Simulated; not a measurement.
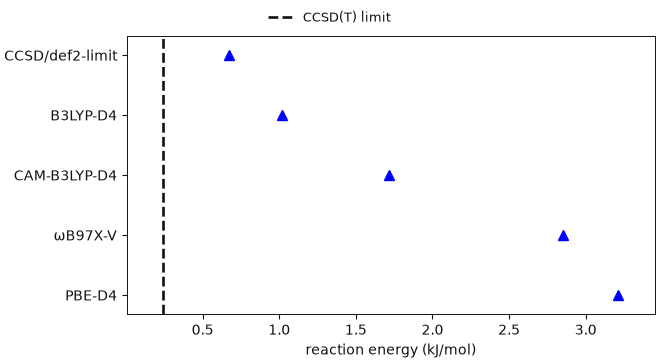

Electronic reaction energy of AlH₂O₂Br ([OH][Al]([OH])[Br]) + CH₄O (CO) → CH₄AlBrO₂ (C[O][Al]([OH])[Br]) + H₂O (O) (SMILES in brackets) at several levels (functionals in def2-TZVPP unless a basis is named), isolated molecules at PBE0-D4 triple-zeta geometries, minima by their frequencies, no zero-point or thermal terms. The line is frozen-core CCSD(T) at the basis limit (MP2 extrapolated from triple and quadruple zeta, plus CCSD(T) less MP2 in a smaller set).

### What range do the values span, the line included?

From 0.2 kJ/mol (CCSD(T) limit) to 3.2 kJ/mol (PBE-D4).

### Give the values.

| level | kJ/mol | less CCSD(T) limit |
| --- | --- | --- |
| CCSD/def2-limit | 0.7 | 0.4 |
| B3LYP-D4 | 1.0 | 0.8 |
| CAM-B3LYP-D4 | 1.7 | 1.5 |
| ωB97X-V | 2.9 | 2.6 |
| PBE-D4 | 3.2 | 3.0 |
| CCSD(T) limit | 0.2 | 0.0 |

Note: no scalar relativity up to krypton; outer-core shells are correlated without core-valence functions, which makes the correlated values less sure; one conformer of each flexible molecule.
